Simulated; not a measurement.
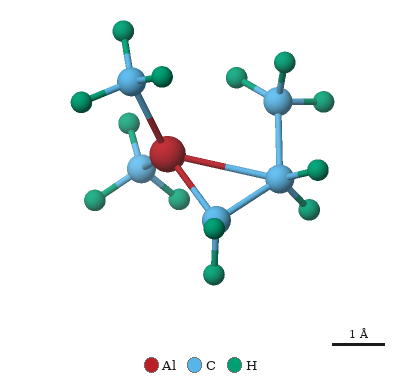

This is the input geometry for a relaxation of C5H13Al (started from a transition state, displaced along its imaginary mode). The picture is a ball-and-stick view, seen from a free direction.

Level of theory: RKS PBE0-D4/def2-TZVP.

Input
```yaml
crystal:
  periodic: [false, false, false]
  atoms:
    - {symbol: Al, position_ang: [-0.684059, -0.032742, -0.274706]}
    - {symbol: C, position_ang: [1.408208, 0.580540, 0.720852]}
    - {symbol: C, position_ang: [-0.499168, 0.853093, -2.019616]}
    - {symbol: C, position_ang: [-1.786891, 0.601861, 1.220187]}
    - {symbol: C, position_ang: [-0.032646, -1.681995, -0.145361]}
    - {symbol: C, position_ang: [1.269189, -0.988995, 0.324892]}
    - {symbol: H, position_ang: [2.467071, 0.769048, 0.488315]}
    - {symbol: H, position_ang: [0.883297, 1.481051, 0.225581]}
    - {symbol: H, position_ang: [1.238585, 0.746164, 1.800795]}
    - {symbol: H, position_ang: [-1.355202, 0.479557, -2.593180]}
    - {symbol: H, position_ang: [-0.542399, 1.938892, -2.029414]}
    - {symbol: H, position_ang: [0.395853, 0.533961, -2.561861]}
    - {symbol: H, position_ang: [-1.812234, 1.670032, 1.414241]}
    - {symbol: H, position_ang: [-1.551409, 0.072679, 2.148896]}
    - {symbol: H, position_ang: [-2.797471, 0.284967, 0.935058]}
    - {symbol: H, position_ang: [-0.456651, -2.413139, 0.597524]}
    - {symbol: H, position_ang: [0.103927, -2.290864, -1.104876]}
    - {symbol: H, position_ang: [2.084643, -1.165962, -0.429400]}
    - {symbol: H, position_ang: [1.667356, -1.438048, 1.282173]}
basis:
  gaussian: {orbitals: def2-TZVP}
hamiltonian: {xc: pbe0, dispersion: d4}
relax: {f_tol: 0.005, max_steps: 200}
```

Run as
```bash
dft run in.yaml --threads 4 --pin off --events-out ev --progress --plain --max-ram 46080MiB --backend cuda --devices 0, --max-vram 37GiB
```

### Predict the outcome.

The largest move after the best rigid fit is that of H16, 1.80 Å. By element the largest moves are H 1.80 Å, C 1.15 Å, Al 0.42 Å. Among the contacts that change: Al1–C2 2.397 → 3.428 Å, Al1–H8 2.236 → 2.997 Å, Al1–C6 2.256 → 2.979 Å, Al1–C5 1.778 → 1.969 Å. Bond angles that change, for instance: Al1–C5–C6 85.1° → 116.3°, C6–C2–H8 127.6° → 111.2°, C2–C6–C5 125.3° → 112.4°. Among other motions, groups turn about Al1–C5 by about 70°, C5–C6 by about 55°, Al1–C3 by about 40°. The energy falls by 124.3 kJ/mol in 37 accepted moves (41 points after the start). The largest force component goes from 4.2 to 0.0043 eV/Å. The line search rejected the trial steps at points 23, 29, 38, 39 of the run, counted from 0. The forces were under the threshold at step 27 (counted from 0), but the run went on from there.

Final geometry:

```xyz
19

Al   -1.0517    0.0866   -0.1224
C     2.3124    0.2519    0.5129
C    -0.6595    1.1079   -1.7488
C    -2.7923    0.3216    0.7454
C     0.2451   -1.2074    0.5982
C     1.6843   -1.0705    0.1056
H     3.3476    0.3351    0.1730
H     1.7613    1.0994    0.0898
H     2.3093    0.3670    1.6009
H    -1.4950    1.0726   -2.4557
H    -0.5109    2.1672   -1.5075
H     0.2383    0.7673   -2.2712
H    -3.0453    1.3811    0.8582
H    -2.8502   -0.1445    1.7324
H    -3.5884   -0.1164    0.1317
H     0.2191   -1.1597    1.6956
H    -0.1441   -2.2089    0.3598
H     1.7156   -1.1597   -0.9863
H     2.3044   -1.8903    0.4884
```

The end point in the same view:

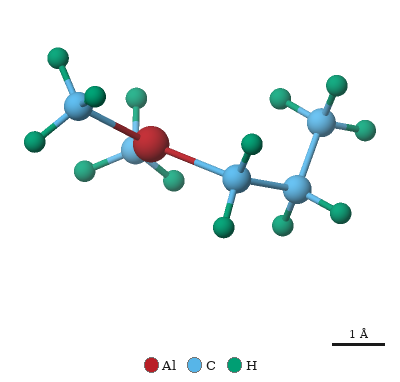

The PBE0-D4/def2-TZVP run behind this (19 atoms in its input) took 55 s of wall time on one NVIDIA H100 GPU, with 4 threads of AMD EPYC 7R13. The host and GPU were shared, and the program was a development build.
